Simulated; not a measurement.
# La2Re: what a guessed cell relaxes into

Aim: relax a trial structure of La2Re and see where it ends.

Computed with an electronic-structure code (DFT PBE, scalar-relativistic, plane waves, PAW, unless a step's input says otherwise).

### 1 The system as given

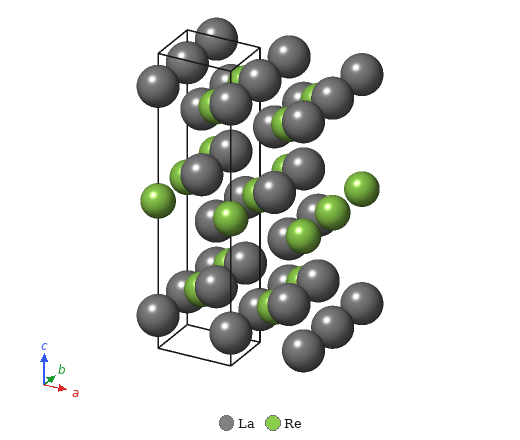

Start, viewed slightly off an axis; lanthanum grey, rhenium green. 2×2×1 cells are drawn. The cell drawn here is the conventional one.

Coordinates:

```
CELL_PARAMETERS angstrom
2.36481 1.36532 4.55417
-2.36481 1.36532 4.55417
0.00000 -2.73065 4.55417
ATOMIC_POSITIONS crystal
La 0.11132 0.11132 0.11132
La 0.88868 0.88868 0.88868
Re 0.50000 0.50000 0.50000
```

Recipe of the guess: random cell by space group and Wyckoff sites (R-3m, No. 166). Lengths come from tabulated atomic sizes and are only a guess.

### 2 A first look at the guess

input.yaml reads:

```yaml
crystal:
  lattice:
    - [2.36481029, 1.36532386, 4.55417394]
    - [-2.36481029, 1.36532386, 4.55417394]
    - [0.0, -2.73064772, 4.55417394]
  atoms:
    - { symbol: La, position: [0.11132014, 0.11132014, 0.11132014] }
    - { symbol: La, position: [0.88867986, 0.88867986, 0.88867986] }
    - { symbol: Re, position: [0.5, 0.5, 0.5] }
basis:
  ecutwfc: 420
kpoints:
  mp_grid: { grid: [6, 6, 6] }
hamiltonian:
  xc: pbe
scf:
  occupations: { method: gaussian, width: 0.1 }
  lower_state_search: "off"
output:
  forces: true
  stress: true
  eigenvalues: true
```

On the command line:

```bash
$ dft run input.yaml --threads 1 --pin off --max-ram 2560MiB --backend cpu --events-out ev --progress --plain --runs-dir out
```

Log, shortened:

```text
Warning: RAYON_NUM_THREADS=1 ignored (pool sized by the plan → 1); use --threads N
[...]
Pseudopotentials: kind: paw
Pseudopotential: La, paw, valence charge 11, recommended cutoff 420 eV (normal), La.paw
Pseudopotential: Re, paw, valence charge 15, recommended cutoff 420 eV (normal), Re.paw
Functional definition: PBE
[...]
Crystal: 3 atoms, lattice volume = 88.225 Å³
Basis set: ecut = 420 eV, 1707 PW (Γ), exchange–correlation on 72×72×72 points (8 copies of the dense FFT grid, shifted against one another)
Bands: 23, of which v1, the nominal top of the filled ones, is band 19 counted from 1 (18 counted from 0)
Symmetry: 12 space group operations
Space group: R-3m (ITA 166), of the structure as read, at distance tolerance 4.5e-5 Å
[...]
SCF iter   7: F=-23364.861275 eV  HF=-23364.861275 eV  |F-HF|=5.76e-9  |Δ(HF+E_count)|=   8.08e-8  Δρ=6.61e-6  dr2=5.42e-8  ethr=2.70e-10  ⟨swp⟩=5.9  Hψ=3881  notcnv=0
[...]
SCF converged after 7 iterations
Free energy (F): -23364.861275 eV
[...]
E sigma→0 (E₀):  -23364.853996 eV
Entropy (-TS):   -0.014560 eV (-4.853 meV/atom)
Fermi energy:    12.726482 eV
[...]
--- Forces (eV/Å), atoms counted from 1 ---
  atom   1  La    -0.00000000    -0.00000000    -0.57260263
  atom   2  La    -0.00000000     0.00000000     0.57260263
  atom   3  Re    -0.00000000     0.00000000    -0.00000000
[...]
--- Stress (GPa, compression-positive) ---
        6.270207      -0.000000       0.000000
        0.000000       6.270207       0.000000
       -0.000000       0.000000       8.709805
  P = ⅓ Tr σ = 7.0834 GPa (70.834 kbar)
--- Band table (eV; the first three rows and the last of 32) ---
[... band rows left out ...]
[...]
```

It took 4.2 s on 1 thread of Intel Xeon at 2.70GHz, shared host; peak memory 0.42 GiB.

The probe gives pressure 7.1 GPa, largest force 0.57 eV/Å, gap on this mesh none (metal). A cheap, loose relaxation comes first.

[end of part 1 of 3]
